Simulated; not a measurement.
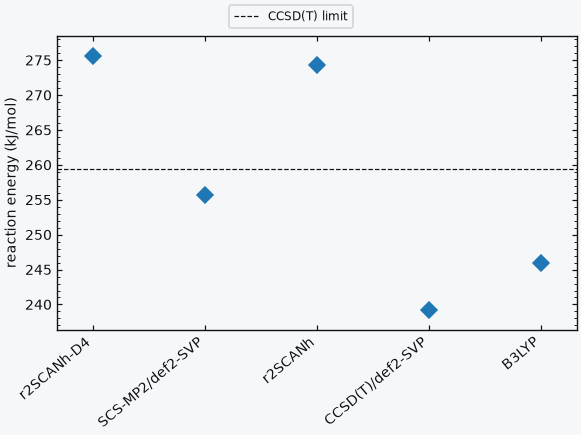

Electronic reaction energy of SiH₄SO (O[SiH2]S) → H₂O (O) + SiH₂S ([SiH]S) [singlet] (SMILES in brackets) at several levels (functionals in def2-TZVPP unless a basis is named), isolated molecules at PBE0-D4 triple-zeta geometries, minima by their frequencies, no zero-point or thermal terms. The line is frozen-core CCSD(T) at the basis limit (MP2 extrapolated from triple and quadruple zeta, plus CCSD(T) less MP2 in a smaller set). No dispersion term is added to r2SCANh and B3LYP. The distance of SCS-MP2/def2-SVP and CCSD(T)/def2-SVP to the limit includes basis error.

Which level comes closest to the line (CCSD(T) limit), and which misses most?

Answer. Closest SCS-MP2/def2-SVP (255.7 kJ/mol), against 259.4 kJ/mol; farthest CCSD(T)/def2-SVP (239.3 kJ/mol).

Give the values.

Answer.
```csv
level,kJ/mol,less CCSD(T) limit
r2SCANh-D4,275.6,16.2
SCS-MP2/def2-SVP,255.7,−3.7
r2SCANh,274.2,14.9
CCSD(T)/def2-SVP,239.3,−20.1
B3LYP,246.0,−13.4
CCSD(T) limit,259.4,0.0
```
